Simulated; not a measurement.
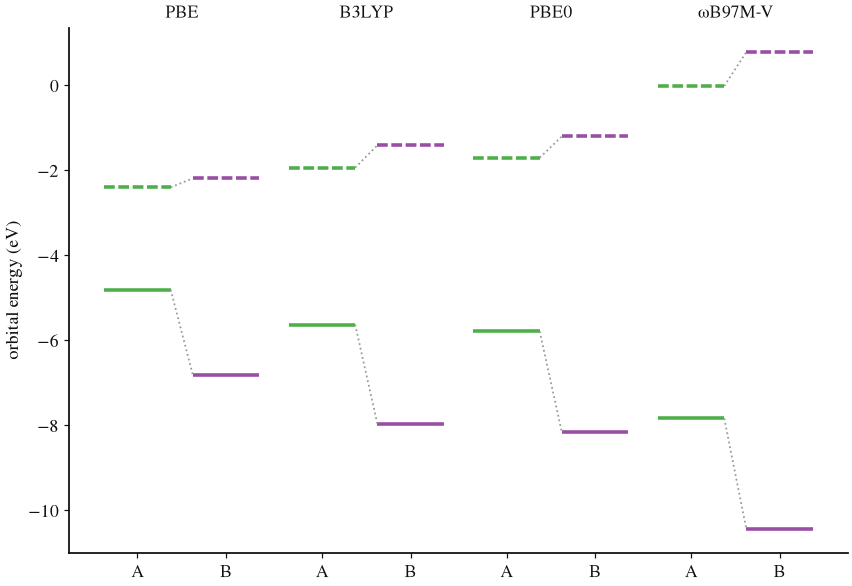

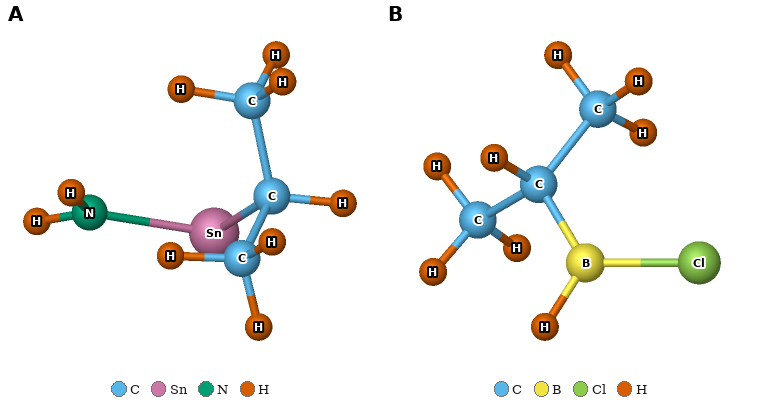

One change: A, C₃H₉NSn (SMILES C[CH](C)[Sn][NH2]), becomes B, C₃H₈BCl (SMILES CC(C)BCl). SnNH₂ (bound through Sn) on C is replaced by BHCl (bound through B). HOMO (solid) and LUMO (dashed) computed in def2-TZVPP at PBE0-D4/def2-TZVP geometries, both minima by their frequencies, gas phase. Empty levels above zero depend strongly on the basis.

### What does the change do to HOMO and LUMO?

PBE: the HOMO falls by 2.00 eV, the LUMO rises by 0.21 eV, and the separation goes from 2.41 to 4.62 eV. B3LYP: the HOMO falls by 2.33 eV, the LUMO rises by 0.53 eV, and the separation goes from 3.69 to 6.55 eV. PBE0: the HOMO falls by 2.38 eV, the LUMO rises by 0.50 eV, and the separation goes from 4.09 to 6.97 eV. ωB97M-V: the HOMO falls by 2.61 eV, the LUMO rises by 0.80 eV, and the separation goes from 7.82 to 11.23 eV.

### Do the functionals agree on the effect?

They agree on the direction for both levels; the HOMO shift lies between −2.61 and −2.00 eV and the LUMO shift between 0.21 and 0.80 eV, while the separations themselves differ by up to 6.6 eV between functionals.

Caveats: core potentials past krypton; spin-orbit coupling is left out, and with Sn it can shift these values; one conformer of each flexible molecule.
